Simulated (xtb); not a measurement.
## C$_{4}$H$_{10}$O: molecular dynamics (part 1 of 2)

The run: molecular dynamics of C$_{4}$H$_{10}$O, SMILES CCCCO. Method and program: GFN2-xTB (xtb 6.7.1 later snapshot).

The geometry was optimised with GFN2-xTB.

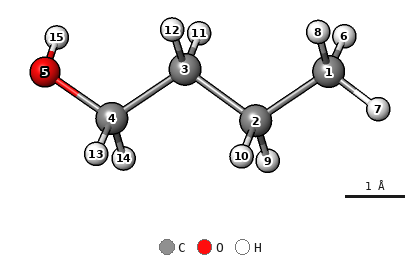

The input geometry (ball-and-stick view, seen at a tilt; atoms are numbered from 1 in the order of the input). Bond lengths as drawn: C–C 1.52 to 1.53 Å, C–H 1.09 to 1.10 Å, C–O 1.41 Å and H–O 0.96 Å.

Input file (start.xyz):
```
15

C     -2.13628300     0.19508800     0.12174300
C     -0.80534200    -0.04102000    -0.58180000
C      0.37381000     0.10916900     0.37511600
C      1.71118000    -0.13412900    -0.32450700
O      2.81661900     0.05766900     0.52669100
H     -2.27302400    -0.51858600     0.93139100
H     -2.96237400     0.08377800    -0.57643500
H     -2.17319700     1.19828100     0.54041200
H     -0.79415600    -1.04498600    -1.01266100
H     -0.69553900     0.67158800    -1.40184800
H      0.26560100    -0.60251900     1.19963300
H      0.37813900     1.11476600     0.80119400
H      1.84624900     0.58094900    -1.13940700
H      1.72728600    -1.14889300    -0.75086600
H      2.72102100    -0.52115500     1.29135300
```

File xtb.inp:
```
$md
   temp=300
   time=0.2
   step=0.25
   dump=20
   hmass=1
   shake=0
   nvt=false
$end
```

Machine: 1 thread of Arm Neoverse V2, 24 GiB of memory available, shared host.

Launch command:
```bash
xtb start.xyz --input xtb.inp --md -P 1 > out.txt
```

Log:
```
* xtb version 6.7.1
   ID    Z sym.   atoms
    1    6 C      1-4
    2    8 O      5
    3    1 H      6-15

           -------------------------------------------------
          |                Calculation Setup                |
           -------------------------------------------------

          program call               : xtb start.xyz --input xtb.inp --md -P 1
          coordinate file            : start.xyz
          omp threads                :                     1

           -------------------------------------------------
          |                 G F N 2 - x T B                 |
           -------------------------------------------------

      * Hamiltonian:
        H0-scaling (s, p, d)           1.850000    2.230000    2.230000
        zeta-weighting                 0.500000
      * Dispersion:
        s8                             2.700000
        a1                             0.520000
        a2                             5.000000
        s9                             5.000000
      * Repulsion:
        kExp                           1.500000    1.000000
        rExp                           1.000000
      * Coulomb:
        alpha                          2.000000
        third order                    shell-resolved
        anisotropic                    true
        a3                             3.000000
        a5                             4.000000
        cn-shift                       1.200000
        cn-exp                         4.000000
        max-rad                        5.000000

          ...................................................
          :                      SETUP                      :
          :.................................................:
          :  # basis functions                  30          :
          :  # atomic orbitals                  30          :
          :  # shells                           20          :
          :  # electrons                        32          :
          :  max. iterations                   250          :
          :  Hamiltonian                  GFN2-xTB          :
          :  restarted?                      false          :
          :  GBSA solvation                  false          :
          :  PC potential                    false          :
          :  electronic temp.          300.0000000     K    :
          :  accuracy                    1.0000000          :
          :  -> integral cutoff          0.2500000E+02      :
          :  -> integral neglect         0.1000000E-07      :
          :  -> SCF convergence          0.1000000E-05 Eh   :
          :  -> wf. convergence          0.1000000E-03 e    :
          :  Broyden damping             0.4000000          :
          :  net charge                          0          :
          :  unpaired electrons                  0          :
          ...................................................

 iter      E             dE          RMSdq      gap      omega  full diag
   1    -17.9009868 -0.179010E+02  0.336E+00   12.51       0.0  T
   2    -17.9363594 -0.353725E-01  0.185E+00   12.09       1.0  T
   3    -17.9369789 -0.619562E-03  0.778E-01   12.22       1.0  T
   4    -17.9371411 -0.162189E-03  0.112E-01   12.27       1.0  T
   5    -17.9371619 -0.208245E-04  0.648E-02   12.28       1.0  T
   6    -17.9371632 -0.128128E-05  0.817E-03   12.28       3.2  T
   7    -17.9371634 -0.158592E-06  0.433E-03   12.28       6.0  T
   8    -17.9371634 -0.908390E-08  0.633E-04   12.28      40.8  T
   9    -17.9371634 -0.414524E-09  0.216E-04   12.28     119.3  T

   *** convergence criteria satisfied after 9 iterations ***

         #    Occupation            Energy/Eh            Energy/eV
      -------------------------------------------------------------
         1        2.0000           -0.6854851             -18.6530
       ...           ...                  ...                  ...
        10        2.0000           -0.4824965             -13.1294
        11        2.0000           -0.4747969             -12.9199
        12        2.0000           -0.4625031             -12.5853
        13        2.0000           -0.4432650             -12.0619
        14        2.0000           -0.4391853             -11.9508
        15        2.0000           -0.4295741             -11.6893
        16        2.0000           -0.4082233             -11.1083 (HOMO)
        17                          0.0432095               1.1758 (LUMO)
        18                          0.0860877               2.3426
        19                          0.1119829               3.0472
        20                          0.1312402               3.5712
        21                          0.1455647               3.9610
       ...                                ...                  ...
        30                          0.3025248               8.2321
      -------------------------------------------------------------
                  HL-Gap            0.4514328 Eh           12.2841 eV
             Fermi-level           -0.1825069 Eh           -4.9663 eV

 SCC (total)                   0 d,  0 h,  0 min,  0.004 sec
 SCC setup                      ...        0 min,  0.000 sec (  1.430%)
 Dispersion                     ...        0 min,  0.000 sec (  1.321%)
 classical contributions        ...        0 min,  0.000 sec (  0.216%)
 integral evaluation            ...        0 min,  0.001 sec ( 12.829%)
 iterations                     ...        0 min,  0.002 sec ( 51.488%)
 molecular gradient             ...        0 min,  0.001 sec ( 30.542%)
 printout                       ...        0 min,  0.000 sec (  1.943%)

         :::::::::::::::::::::::::::::::::::::::::::::::::::::
         ::                     SUMMARY                     ::
         :::::::::::::::::::::::::::::::::::::::::::::::::::::
         :: total energy             -17.722816183491 Eh    ::
         :: gradient norm              0.000049139724 Eh/a0 ::
         :: HOMO-LUMO gap             12.284112212260 eV    ::
         ::.................................................::
         :: SCC energy               -17.937158555465 Eh    ::
         :: -> isotropic ES            0.026466037057 Eh    ::
         :: -> anisotropic ES          0.004060017954 Eh    ::
         :: -> anisotropic XC          0.005957911785 Eh    ::
         :: -> dispersion             -0.006899473855 Eh    ::
         :: repulsion energy           0.214342371973 Eh    ::
         :: add. restraining           0.000000000000 Eh    ::
         :: total charge               0.000000000000 e     ::
         :::::::::::::::::::::::::::::::::::::::::::::::::::::

           -------------------------------------------------
          |                Property Printout                |
           -------------------------------------------------

    * Orbital Energies and Occupations

         #    Occupation            Energy/Eh            Energy/eV
      -------------------------------------------------------------
         1        2.0000           -0.6854851             -18.6530
       ...           ...                  ...                  ...
         4        2.0000           -0.5930648             -16.1381
         5        2.0000           -0.5667784             -15.4228
         6        2.0000           -0.5556561             -15.1202
         7        2.0000           -0.5259798             -14.3126
         8        2.0000           -0.5195982             -14.1390
         9        2.0000           -0.5089254             -13.8486
        10        2.0000           -0.4824965             -13.1294
        11        2.0000           -0.4747969             -12.9199
        12        2.0000           -0.4625031             -12.5853
        13        2.0000           -0.4432650             -12.0619
        14        2.0000           -0.4391853             -11.9508
        15        2.0000           -0.4295741             -11.6893
        16        2.0000           -0.4082233             -11.1083 (HOMO)
        17                          0.0432095               1.1758 (LUMO)
        18                          0.0860877               2.3426
        19                          0.1119829               3.0472
        20                          0.1312402               3.5712
        21                          0.1455647               3.9610
        22                          0.1582630               4.3066
        23                          0.1650649               4.4916
        24                          0.1794572               4.8833
        25                          0.1951630               5.3107
        26                          0.2067744               5.6266
        27                          0.2409162               6.5557
       ...                                ...                  ...
        30                          0.3025248               8.2321
      -------------------------------------------------------------
                  HL-Gap            0.4514328 Eh           12.2841 eV
             Fermi-level           -0.1825069 Eh           -4.9663 eV

     #   Z          covCN         q      C6AA      α(0)
     1   6          3.752    -0.103    22.533     6.769
     2   6          3.801    -0.055    21.571     6.613
     3   6          3.801    -0.072    21.879     6.660
     4   6          3.675     0.080    19.471     6.323
     5   8          1.655    -0.442    21.679     6.285
     6   1          0.925     0.035     2.511     2.478
     7   1          0.925     0.036     2.497     2.471
     8   1          0.925     0.037     2.487     2.466
     9   1          0.924     0.030     2.585     2.514
    10   1          0.924     0.033     2.550     2.497
    11   1          0.924     0.030     2.583     2.513
    12   1          0.924     0.044     2.390     2.418
    13   1          0.924     0.047     2.363     2.404
    14   1          0.923     0.015     2.815     2.624
    15   1          0.805     0.285     0.767     1.376

 Mol. C6AA /au·bohr⁶  :       1462.415362
 Mol. C8AA /au·bohr⁸  :      29852.366700
 Mol. α(0) /au        :         56.410979

Wiberg/Mayer (AO) data.
largest (>0.10) Wiberg bond orders for each atom

 ---------------------------------------------------------------------------
     #   Z sym  total        # sym  WBO       # sym  WBO       # sym  WBO
```

Time and hardware: the xtb run behind this (15 atoms in its input) took 2.5 s of wall time on one thread of Arm Neoverse V2. The machine was shared with other jobs, which can slow a run.
